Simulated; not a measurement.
# Run report: CH3Cl3Sn, frequency calculation

System: CH3Cl3Sn, SMILES [CH3][Sn]([Cl])([Cl])[Cl].
Method: HF/STO-3G, RHF.

The geometry was optimised with HF/STO-3G. Figures and captions count atoms from 1; the log counts them from 0 in places.

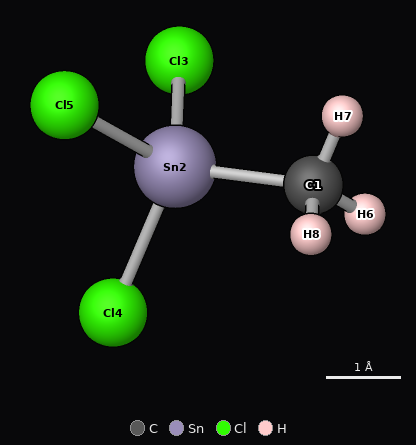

Fig. 1: The structure (ball-and-stick view, seen at a tilt; atoms are numbered from 1 in the order of the input). Sticks mark near contacts.

Summary:

```json
{"quantity": "outcome", "value": "converged"}
{"quantity": "total energy", "value": "−7366.446508 hartree"}
{"quantity": "basis functions", "value": "62"}
{"quantity": "largest force", "value": "0.000 eV/Å"}
{"quantity": "zero-point energy", "value": "0.047881 hartree"}
{"quantity": "dipole moment", "value": "3.66 D"}
{"quantity": "wavenumbers, lowest and highest", "value": "57 and 3755 cm⁻¹"}
{"quantity": "hardware", "value": "1 thread of Arm Neoverse V1, 24 GiB of memory available, shared host"}
{"quantity": "wall time", "value": "1.7 min"}
{"quantity": "peak memory", "value": "0.17 GiB"}
```

The input:
```yaml
crystal:
  periodic: [false, false, false]
  atoms:
    - {symbol: C, position_ang: [-0.855115, -0.260728, 0.826313]}
    - {symbol: Sn, position_ang: [0.614091, 0.187239, -0.593412]}
    - {symbol: Cl, position_ang: [2.476043, -1.143242, -0.337687]}
    - {symbol: Cl, position_ang: [-0.156624, -0.124728, -2.740763]}
    - {symbol: Cl, position_ang: [1.312705, 2.375415, -0.431338]}
    - {symbol: H, position_ang: [-1.182361, -1.288392, 0.740710]}
    - {symbol: H, position_ang: [-0.484410, -0.117221, 1.832541]}
    - {symbol: H, position_ang: [-1.724340, 0.371656, 0.703626]}
basis:
  gaussian:
    orbitals: STO-3G
hamiltonian:
  xc: hf
phonons:
  temperatures: {t_min: 298.15, t_max: 298.15, t_step: 1}
```

Run as:
```bash
dft run in.yaml --threads 1 --pin off --max-ram 3480MiB --events-out events.jsonl --progress --plain --runs-dir runs
```

Log:
```
Functional definition: HF
  name "HF"
  exchange = exact_x
  correlation = 0
847 factors; integrals over basis functions are off by at most 1.1e-5 eV
mean field evaluation 1: about -200449.0115 eV, gradient 1.8e1 eV
mean field evaluation 2: about -200449.0701 eV, gradient 1.9e1 eV
mean field evaluation 4: about -200451.2161 eV, gradient 9.4e-1 eV
mean field evaluation 8: about -200451.2212 eV, gradient 1.8e-5 eV
mean field -200451.22119684 eV, -7366.4465082660 hartree, gradient 5.3e-5 eV, S^2 0.000000; 0 other end points of the search recorded, 0 dependent functions left out
the calculation of the forces begins
reference -200451.22119684 eV, -7366.4465082660 hartree; 55, 55 occupied and 7, 7 virtual orbitals, 847 factors
these checks for a lower state are left out or cut short: stability, starts, cluster_reference, orbital_swaps, neighbouring_geometries, increment
847 factors; integrals over basis functions are off by at most 1.1e-5 eV
mean field evaluation 16: about -200451.2210 eV, gradient 1.2e-6 eV
mean field -200451.22100283 eV, -7366.4465011364 hartree, gradient 1.2e-6 eV, S^2 0.000000; 0 other end points of the search recorded, 0 dependent functions left out
[... from here on the field's lines of each further geometry are left out, up to the last ...]
the calculation of the forces begins
reference -200451.22117564 eV, -7366.4465074869 hartree; 55, 55 occupied and 7, 7 virtual orbitals, 847 factors
these checks for a lower state are left out or cut short: stability, starts, cluster_reference, orbital_swaps, neighbouring_geometries, increment
847 factors; integrals over basis functions are off by at most 1.1e-5 eV
mean field -200451.22117546 eV, -7366.4465074806 hartree, gradient 1.2e-6 eV, S^2 0.000000; 0 other end points of the search recorded, 0 dependent functions left out
the calculation of the forces begins
reference -200451.22117546 eV, -7366.4465074806 hartree; 55, 55 occupied and 7, 7 virtual orbitals, 847 factors
Total energy: -200451.22119684 eV, -7366.4465082660 hartree
Atom 0 at    -0.855115    -0.260728     0.826313 Å, force    -0.000116     0.000037    -0.000016 eV/Å
Atom 1 at     0.614091     0.187239    -0.593412 Å, force     0.000035    -0.000003     0.000042 eV/Å
Atom 2 at     2.476043    -1.143242    -0.337687 Å, force    -0.000058     0.000033    -0.000053 eV/Å
Atom 3 at    -0.156624    -0.124728    -2.740763 Å, force     0.000032     0.000047     0.000075 eV/Å
Atom 4 at     1.312705     2.375415    -0.431338 Å, force     0.000005    -0.000097    -0.000008 eV/Å
Atom 5 at    -1.182361    -1.288392     0.740710 Å, force     0.000066     0.000103     0.000067 eV/Å
Atom 6 at    -0.484410    -0.117221     1.832541 Å, force    -0.000052     0.000051    -0.000131 eV/Å
Atom 7 at    -1.724340     0.371656     0.703626 Å, force     0.000089    -0.000173     0.000024 eV/Å
Dipole moment:    -0.535291    -0.163209     0.517250 e Å
Vibrations: 56.56 122.11 122.11 147.64 158.71 158.71 419.82 450.03 450.03 621.21 965.38 965.38 1632.00 1832.10 1832.12 3574.09 3754.76 3754.78 cm⁻¹, zero-point energy 1.302921 eV
```

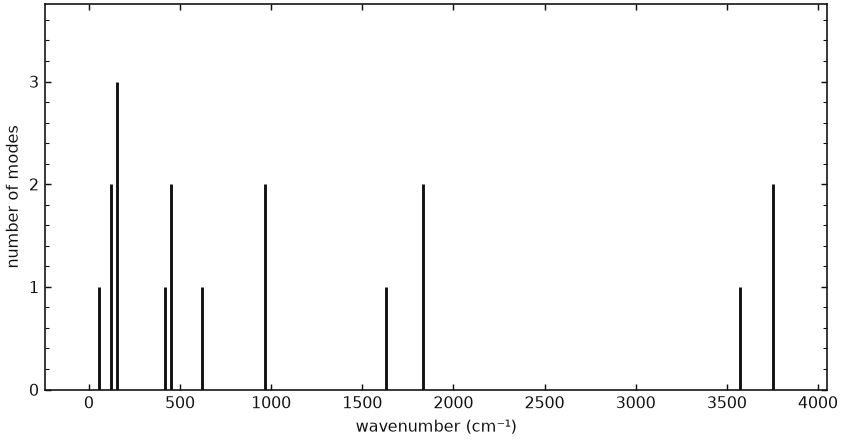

Fig. 2: Harmonic vibrational wavenumbers from the force constants; neighbouring modes closer than 17 cm⁻¹ are counted in one stick. 18 modes from 57 to 3755 cm⁻¹, none imaginary.

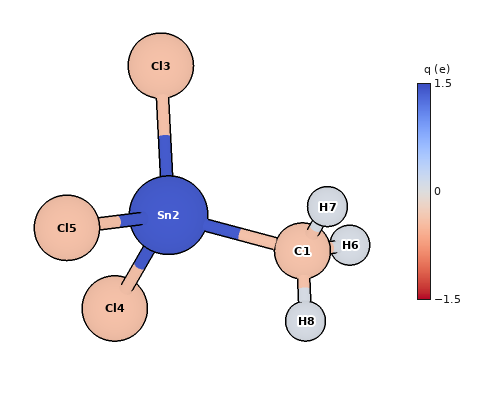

Fig. 3: Mulliken charges, as the colour of each atom (ball-and-stick view, seen at a tilt; atoms are numbered from 1 in the order of the input). By element: C −0.40, Sn +1.39, Cl −0.41 and H +0.08 e.
